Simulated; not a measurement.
# Sn2SO2 (slab): what the fields show

Input

```
crystal:
  lattice:
    - [4.7229739065, 0.0, 0.0]
    - [0.0, 4.7229739065, 0.0]
    - [0.0, 0.0, 16.2274797688]
  atoms:
    - { symbol: Sn, position: [0.0, 0.0, 0.2689105115] }
    - { symbol: Sn, position: [0.5, 0.5, 0.2689105115] }
    - { symbol: O, position: [0.0, 0.5, 0.2913255685] }
    - { symbol: O, position: [0.5, 0.0, 0.2464954544] }
    - { symbol: S, position: [0.3, 0.9, 0.3891196207], spin: 2.0 }
basis:
  ecutwfc: 420
kpoints:
  mp_grid: { grid: [6, 6, 1] }
hamiltonian:
  xc: pbe
  pseudopotentials: { kind: paw, paw: { folder: soft_1 } }
  dispersion: d3bj
scf:
  occupations: { method: gaussian, width: 0.05 }
output:
  forces: true
  eigenvalues: true
  populations: true
  write_density: true
  write_potential: true
  elf: true
  volumetric_format: npy
magnetization:
  spin_polarized: true
relax:
  adjacent_minimum: "off"
  f_tol: 0.025
  max_steps: 16
  constraints: [{ sites: [0, 1, 2, 3] }, { sites: [4], fix: xy }]
efield:
  axis: 3
  dipole_correction: true
  ramp_width: 0.04
```

Run with:

```sh
dft run input.yaml --threads 1 --pin off --max-ram 3072MiB --backend cpu --events-out ev --progress --plain --runs-dir out
```

The fields are those of the run's last geometry, not of the input's.

A point of a scan over the structure, not its minimum; not relaxed (largest force 1.5 eV/Å); PAW files of the earlier set (soft_1); spin-polarised.

Computed with DFT PBE+D3(BJ), scalar-relativistic, plane waves, PAW.

In a PAW calculation such maps are meaningful between the atoms, not at the nuclei.

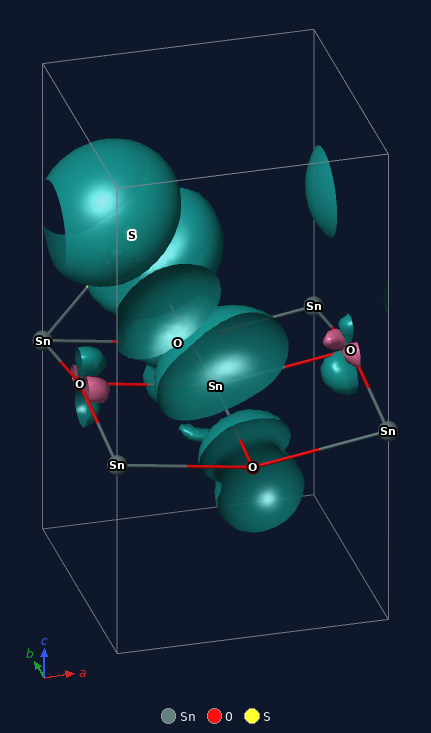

Figure 1. Isosurfaces of the magnetisation density (up minus down) at +0.008 (teal) and −0.008 e/Å³ (pink), seen at an oblique angle. Sticks mark near contacts.

Which atoms carry the moments, and with what signs?

The spin density sits on S: +0.5 μB in one cell of 5 atoms, with smaller moments on O (up to +0.21 μB): with much of the spin spread outside that site. The cell of the calculation (5 atoms) carries 0.9 μB of net spin moment.

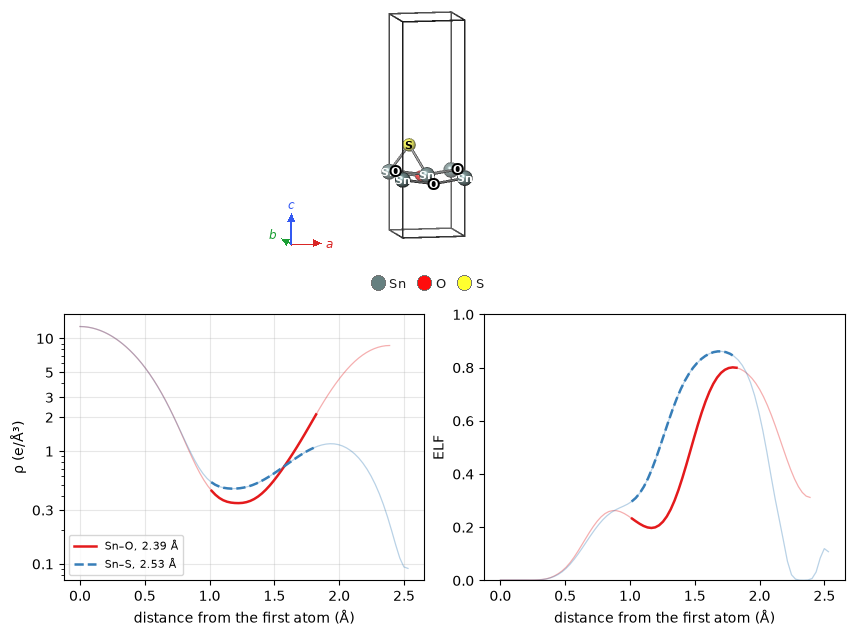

Figure 2. Valence pseudo-density and electron localisation function along straight lines between neighbouring atoms. Thin, pale parts lie inside the atomic spheres. The structure is drawn too.

Compare the contacts.

Sn–O (2.39 Å): the density is about 0.35 e/Å³ at the midpoint; the ELF is about 0.20 at the midpoint; no localised pair shows between them.
Sn–S (2.53 Å): ρ at the midpoint is about 0.48 e/Å³; the ELF peaks at about 0.85 in the valence shell of S, 0.9 Å from its nucleus, and is about 0.55 at the midpoint.

Does the calculation give a band gap?

It is gapless in this calculation (a metal or semimetal).

The PBE+D3(BJ) relaxation behind this (5 atoms in its input) took 2.3 min of wall time on one thread of Arm Neoverse V2, with a peak memory of 0.68 GiB. The host was shared with other jobs. The program was a development build.
